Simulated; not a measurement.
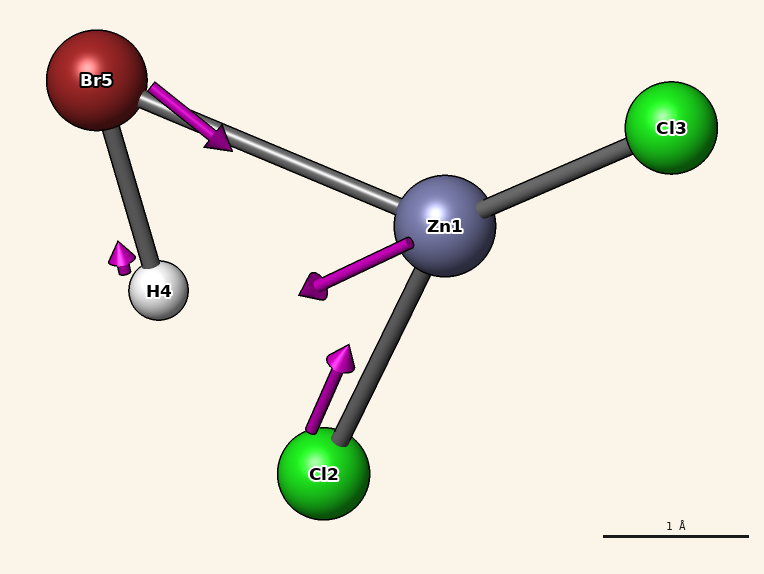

Arrows show the forces on the atoms, 1 Å of arrow for 1 eV/Å; forces under a tenth of the largest aren't drawn. Level of theory: PBE0-D4/def2-SVP.

On which atom is the force largest, and how large is it?

Answer. On Zn1: 1.03 eV/Å.

Along which bond is the force strongest?

Answer. Zn1–Cl2, now 2.364 Å: the forces pull its atoms together, so a first step downhill shortens it.

List the force components in the frame of the picture (x right, y up, z towards the viewer), in eV/Å.

```csv
atom,Fx,Fy,Fz
Zn1,−0.77,−0.37,−0.57
Cl2,0.27,0.60,0.46
Cl3,−0.01,−0.01,−0.02
H4,−0.05,0.23,0.11
Br5,0.57,−0.46,0.01
```

Time and hardware: the PBE0-D4/def2-SVP run behind this (5 atoms in its input) took 94 s of wall time on 8 threads of Intel Xeon at 2.5 GHz. The host was shared, and the program was a development build.
